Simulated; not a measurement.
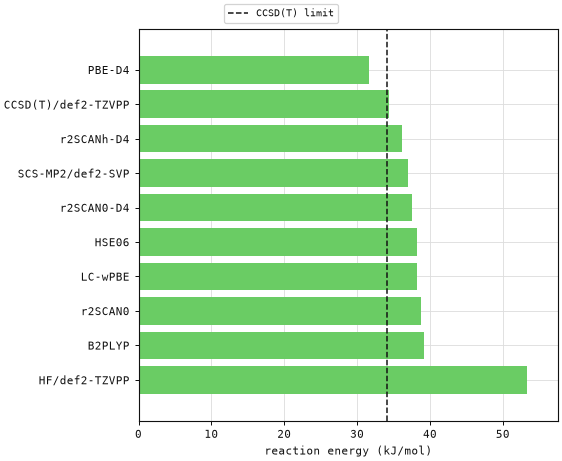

Electronic reaction energy of GeH₃Br ([GeH3][Br]) + CH₄S (CS) → CH₆GeS (C[S][GeH3]) + HBr (Br) (SMILES in brackets) at several levels (functionals in def2-TZVPP unless a basis is named), isolated molecules at PBE0-D4 triple-zeta geometries, minima by their frequencies, no zero-point or thermal terms. The line is frozen-core CCSD(T) at the basis limit (MP2 extrapolated from triple and quadruple zeta, plus CCSD(T) less MP2 in a smaller set). B2PLYP holds a correlation term that converges slowly with the basis, so part of the distance to the limit is basis error. No dispersion term is added to HSE06, LC-wPBE, r2SCAN0 and B2PLYP. The distance of CCSD(T)/def2-TZVPP and SCS-MP2/def2-SVP to the limit includes basis error.

Q: Which level comes closest to the line (CCSD(T) limit), and which misses most?

A: Closest CCSD(T)/def2-TZVPP (34.4 kJ/mol), against 34.1 kJ/mol; farthest HF/def2-TZVPP (53.3 kJ/mol).

Q: Give the values.

A:
| level | kJ/mol | less CCSD(T) limit |
| --- | --- | --- |
| PBE-D4 | 31.6 | −2.5 |
| CCSD(T)/def2-TZVPP | 34.4 | 0.3 |
| r2SCANh-D4 | 36.2 | 2.0 |
| SCS-MP2/def2-SVP | 37.0 | 2.9 |
| r2SCAN0-D4 | 37.6 | 3.5 |
| HSE06 | 38.2 | 4.1 |
| LC-wPBE | 38.2 | 4.1 |
| r2SCAN0 | 38.7 | 4.6 |
| B2PLYP | 39.1 | 5.0 |
| HF/def2-TZVPP | 53.3 | 19.2 |
| CCSD(T) limit | 34.1 | 0.0 |

Note: no scalar relativity up to krypton; outer-core shells are correlated without core-valence functions, which makes the correlated values less sure.
